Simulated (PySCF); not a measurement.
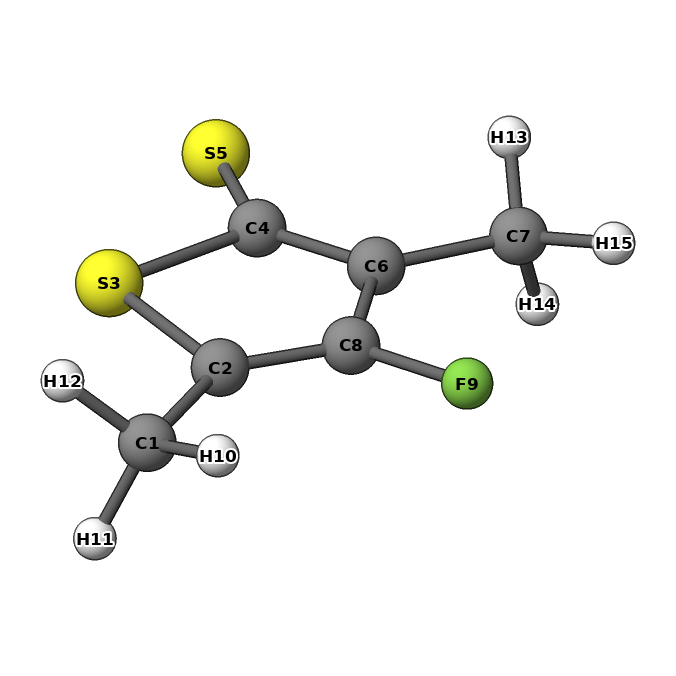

The questions are on isotropic NMR shieldings of the H atoms. State: charge −1, singlet. Geometry: a frame of a GFN2-xTB molecular-dynamics simulation, not a minimum. Properties computed with GIAO PBE0/pcSseg-1 NMR shielding, non-relativistic, gas phase (PySCF 2.14.0).

Give the isotropic NMR shieldings of the H atoms atom by atom.

| atom | σ (ppm) |
| --- | --- |
| H10 | 28.26 |
| H11 | 29.54 |
| H12 | 30.38 |
| H13 | 31.46 |
| H14 | 30.79 |
| H15 | 31.41 |

Timing: the PBE0/pcSseg-1 NMR shielding run behind this (15 atoms in its input) took 30 s on one thread of Intel Xeon Platinum 8488C, with a peak memory of 0.91 GiB. The host was shared with other jobs.
